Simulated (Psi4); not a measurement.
## Single-point calculation, with input and output: BCl₂F (charge +1) (part 1 of 2)

BCl₂F, charge +1, multiplicity 2, computed with OMP2/6-311+G**, UHF (Psi4 1.11).

The geometry is that of the parent species in another charge or spin state. The geometry comes from this level: PBE0-D4/def2-TZVP.

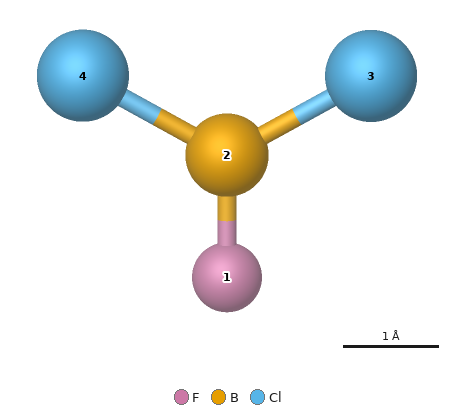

The structure as given in the input (ball-and-stick view, seen at a tilt; atoms are numbered from 1 in the order of the input). Bond lengths as drawn: B–Cl 1.74 Å and B–F 1.31 Å.

**Summary**

```tsv
quantity	value
outcome	converged
total energy	−1043.458782 hartree
SCF energy	−1042.882892 hartree
MP2 energy	−1043.445345 hartree
correlation energy	−0.575890 hartree
basis functions	104
⟨S²⟩	0.784
hardware	1 thread of INTEL XEON PLATINUM @ 2.10GHz (Emerald Rapids), 24 GiB of memory available, shared host
wall time	67 s
peak memory	0.41 GiB
```

**Input file (bcl2f.json)**
```
{
 "schema_name": "qcschema_input",
 "schema_version": 1,
 "molecule": {
  "schema_name": "qcschema_molecule",
  "schema_version": 2,
  "symbols": ["F", "B", "Cl", "Cl"],
  "geometry": [0.21612798, -2.20213565, -1.47623515, 0.01494773, -0.15233082, -0.1021208, -2.92820622, 0.70634183, 1.0798273, 2.69713051, 1.64810574, 0.49852865],
  "molecular_charge": 1,
  "molecular_multiplicity": 2,
  "fix_symmetry": "c1"
 },
 "driver": "energy",
 "model": {
  "method": "omp2",
  "basis": "6-311+G**"
 },
 "keywords": {
  "reference": "uhf",
  "puream": true,
  "e_convergence": 1e-09,
  "d_convergence": 1e-08,
  "scf_type": "pk",
  "num_frozen_docc": 12,
  "maxiter": 100
 }
}
```

Launched with:
```bash
psi4 --qcschema bcl2f.json -n 1 --memory 2200MB
```

**Log**
```
Psi4 1.11 release

   => Loading Basis Set <=

    Name: 6-311+G**
    Role: ORBITAL
    Keyword: BASIS

         ---------------------------------------------------------
                                   SCF
                              UHF Reference
                        1 Threads,   2098 MiB Core
         ---------------------------------------------------------

  ==> Geometry <==

    Molecular point group: c1
    Full point group: C1

    Geometry (in Bohr), charge = 1, multiplicity = 2:

       Center              X                  Y                   Z               Mass
    ------------   -----------------  -----------------  -----------------  -----------------
         F            0.254246805971    -2.590529787384    -1.736606347335    18.998403162730
         B            0.053066555971    -0.540724957384    -0.362491997335    11.009305360000
         CL          -2.890087394029     0.317947692616     0.819456102665    34.968852682000
         CL           2.735249335971     1.259711602616     0.238157452665    34.968852682000

  Running in c1 symmetry.

  Rotational constants: A =      0.23681  B =      0.10475  C =      0.07263 [cm^-1]
  Rotational constants: A =   7099.39343  B =   3140.31978  C =   2177.24512 [MHz]
  Nuclear repulsion =  181.669072837694472

  Charge       = 1
  Multiplicity = 2
  Electrons    = 47
  Nalpha       = 24
  Nbeta        = 23

  ==> Algorithm <==

  SCF Algorithm Type is PK.
  DIIS enabled.
  MOM disabled.
  Fractional occupation disabled.
  Guess Type is SAD.
  Energy threshold   = 1.00e-09
  Density threshold  = 1.00e-08
  Integral threshold = 1.00e-12

  ==> Primary Basis <==

  Basis Set: 6-311+G**
    Blend: 6-311+G**
    Number of shells: 48
    Number of basis functions: 104
    Number of Cartesian functions: 108
    Spherical Harmonics?: true
    Max angular momentum: 2

  ==> Integral Setup <==

  Using in-core PK algorithm.
   Calculation information:
      Number of atoms:                   4
      Number of AO shells:              48
      Number of primitives:             90
      Number of atomic orbitals:       108
      Number of basis functions:       104

      Integral cutoff                 1.00e-12
      Number of threads:                 1

  Performing in-core PK
  Using 29817060 doubles for integral storage.
  We computed 571696 shell quartets total.
  Whereas there are 692076 unique shell quartets.

  ==> DiskJK: Disk-Based J/K Matrices <==

    J tasked:                  Yes
    K tasked:                  Yes
    wK tasked:                  No
    Memory [MiB]:             1573
    Schwarz Cutoff:          1E-12

  Minimum eigenvalue in the overlap matrix is 1.0797432746E-03.
  Reciprocal condition number of the overlap matrix is 1.5811206725E-04.
    Using symmetric orthogonalization.

  ==> Pre-Iterations <==

  SCF Guess: Superposition of Atomic Densities via on-the-fly atomic UHF (no occupation information).

   -------------------------
    Irrep   Nso     Nmo
   -------------------------
     A        104     104
   -------------------------
    Total     104     104
   -------------------------

  ==> Iterations <==

                        Total Energy        Delta E     RMS |[F,P]|

   @UHF iter SAD: -1042.82807863896119   -1.04283e+03   0.00000e+00
   @UHF iter   1: -1042.80771757613707    2.03611e-02   3.67213e-03 DIIS/ADIIS
   @UHF iter   2: -1042.86037606892319   -5.26585e-02   2.43640e-03 DIIS/ADIIS
   @UHF iter   3: -1042.88087770243806   -2.05016e-02   3.91687e-04 DIIS/ADIIS
   @UHF iter   4: -1042.88255273946584   -1.67504e-03   1.29527e-04 DIIS/ADIIS
   @UHF iter   5: -1042.88281254328899   -2.59804e-04   5.12230e-05 DIIS
   @UHF iter   6: -1042.88286363747670   -5.10942e-05   2.20933e-05 DIIS
   @UHF iter   7: -1042.88287762684899   -1.39894e-05   1.39196e-05 DIIS
   @UHF iter   8: -1042.88288614794124   -8.52109e-06   8.44946e-06 DIIS
   @UHF iter   9: -1042.88289118855755   -5.04062e-06   3.55312e-06 DIIS
   @UHF iter  10: -1042.88289203682803   -8.48270e-07   1.01314e-06 DIIS
   @UHF iter  11: -1042.88289208447100   -4.76430e-08   2.38972e-07 DIIS
   @UHF iter  12: -1042.88289208584820   -1.37720e-09   7.71972e-08 DIIS
   @UHF iter  13: -1042.88289208596052   -1.12323e-10   2.96004e-08 DIIS
   @UHF iter  14: -1042.88289208597621   -1.56888e-11   1.27904e-08 DIIS
   @UHF iter  15: -1042.88289208597962   -3.41061e-12   6.87795e-09 DIIS
  Energy and wave function converged.

  ==> Post-Iterations <==

   @Spin Contamination Metric:   3.411375515E-02
   @S^2 Expected:                7.500000000E-01
   @S^2 Observed:                7.841137551E-01
   @S   Expected:                5.000000000E-01
   @S   Observed:                5.000000000E-01

    Orbital Energies [Eh]
    ---------------------

    Alpha Occupied:

       1A   -105.179929     2A   -105.179927     3A    -26.561052
       4A    -10.904446     5A    -10.904425     6A     -8.382737
       7A     -8.382734     8A     -8.368530     9A     -8.368527
      10A     -8.366632    11A     -8.366629    12A     -8.037919
      13A     -1.875740    14A     -1.468367    15A     -1.434339
      16A     -1.040231    17A     -0.964661    18A     -0.948669
      19A     -0.930081    20A     -0.833651    21A     -0.822681
      22A     -0.801316    23A     -0.800391    24A     -0.771527

    Alpha Virtual:

      25A     -0.127788    26A     -0.107541    27A     -0.064571
      28A     -0.058693    29A     -0.053802    30A     -0.044442
      31A     -0.019038    32A     -0.004200    33A     -0.000707
      34A      0.005460    35A      0.014939    36A      0.029739
      37A      0.039575    38A      0.065815    39A      0.070663
      40A      0.114426    41A      0.201834    42A      0.227799
      43A      0.227888    44A      0.294111    45A      0.295924
      46A      0.311002    47A      0.326497    48A      0.372823
      49A      0.390854    50A      0.396783    51A      0.408144
      52A      0.418822    53A      0.447650    54A      0.465792
      55A      0.511321    56A      0.678155    57A      0.749689
      58A      0.799892    59A      0.821343    60A      0.832980
      61A      0.836726    62A      0.846322    63A      0.877008
      64A      0.897077    65A      1.076840    66A      1.109970
      67A      1.189304    68A      1.235335    69A      1.273778
      70A      1.394389    71A      1.403661    72A      1.427282
      73A      1.537233    74A      1.574905    75A      1.824084
      76A      2.005691    77A      2.313666    78A      2.330159
      79A      2.332907    80A      2.344811    81A      2.357552
      82A      2.396596    83A      2.575103    84A      2.581075
      85A      3.978965    86A      4.007077    87A      4.181552
      88A      4.259979    89A      4.667647    90A      6.681168
      91A      6.713501    92A      6.837926    93A     10.101504
      94A     10.207409    95A     14.926914    96A     26.390896
      97A     26.428876    98A     26.455505    99A     26.497361
     100A     26.767168   101A     26.944673   102A     68.507078
     103A    218.953835   104A    219.068192

    Beta Occupied:

       1A   -105.172418     2A   -105.172416     3A    -26.561111
       4A    -10.896665     5A    -10.896662     6A     -8.364951
       7A     -8.364949     8A     -8.362246     9A     -8.362244
      10A     -8.350401    11A     -8.350399    12A     -8.039573
      13A     -1.876097    14A     -1.412688    15A     -1.365575
      16A     -1.036246    17A     -0.957847    18A     -0.930401
      19A     -0.915322    20A     -0.820078    21A     -0.787702
      22A     -0.753511    23A     -0.661399

    Beta Virtual:

      24A     -0.401086    25A     -0.129716    26A     -0.105719
      27A     -0.062394    28A     -0.058863    29A     -0.051763
      30A     -0.040207    31A     -0.015797    32A     -0.003518
      33A      0.000732    34A      0.013884    35A      0.015107
      36A      0.033453    37A      0.041578    38A      0.069867
      39A      0.091027    40A      0.124757    41A      0.202142
      42A      0.228799    43A      0.230966    44A      0.294358
      45A      0.295231    46A      0.324769    47A      0.331407
      48A      0.394292    49A      0.397460    50A      0.405180
      51A      0.411120    52A      0.420124    53A      0.466384
      54A      0.469056    55A      0.513584    56A      0.696180
      57A      0.795113    58A      0.827682    59A      0.860940
      60A      0.866911    61A      0.886623    62A      0.888091
      63A      0.908848    64A      0.915315    65A      1.089902
      66A      1.120390    67A      1.208031    68A      1.238544
      69A      1.281999    70A      1.394451    71A      1.410142
      72A      1.429567    73A      1.548797    74A      1.582543
      75A      1.822985    76A      2.006713    77A      2.334400
      78A      2.336968    79A      2.354009    80A      2.360980
      81A      2.363963    82A      2.427101    83A      2.583730
      84A      2.586949    85A      3.979291    86A      4.007373
      87A      4.180923    88A      4.260523    89A      4.667455
      90A      6.680975    91A      6.714148    92A      6.837501
      93A     10.112799    94A     10.218576    95A     14.925366
      96A     26.394310    97A     26.443482    98A     26.458935
      99A     26.510975   100A     26.770456   101A     26.948928
     102A     68.506999   103A    218.957944   104A    219.072289

    Final Occupation by Irrep:
              A
    DOCC [    23 ]
    SOCC [     1 ]
    NA   [    24 ]
    NB   [    23 ]

  @UHF Final Energy: -1042.88289208597962

   => Energetics <=

    Nuclear Repulsion Energy =            181.6690728376944719
    One-Electron Energy =               -1790.9978877760468094
    Two-Electron Energy =                 566.4459228523725187
    Total Energy =                      -1042.8828920859796199

  UHF NO Occupations:
  HONO-2 :   22  A 1.9988460
  HONO-1 :   23  A 1.9854544
  HONO-0 :   24  A 1.0000000
  LUNO+0 :   25  A 0.0145456
  LUNO+1 :   26  A 0.0011540
  LUNO+2 :   27  A 0.0010505
  LUNO+3 :   28  A 0.0002122

Computation Completed

Properties will be evaluated at   0.000000,   0.000000,   0.000000 [a0]

Properties computed using the SCF density matrix

 Multipole Moments:

 ------------------------------------------------------------------------------------
     Multipole            Electronic (a.u.)      Nuclear  (a.u.)        Total (a.u.)
 ------------------------------------------------------------------------------------

 L = 1.  Multiply by 2.5417464519 to convert [e a0] to [Debye]
 Dipole X            :          0.0191902           -0.0786930           -0.0595027
 Dipole Y            :         -0.1953590            0.8018151            0.6064561
 Dipole Z            :         -0.1309745            0.5375133            0.4065389
 Magnitude           :                                                    0.7325322

 ------------------------------------------------------------------------------------

	total time  =          3 seconds =       0.05 minutes
  Constructing Basis Sets for DFOCC...

   => Loading Basis Set <=

    Name: (6-311+G** AUX)
    Role: JKFIT
    Keyword: DF_BASIS_SCF

   => Loading Basis Set <=

    Name: (6-311+G** AUX)
    Role: RIFIT
    Keyword: DF_BASIS_CC
```
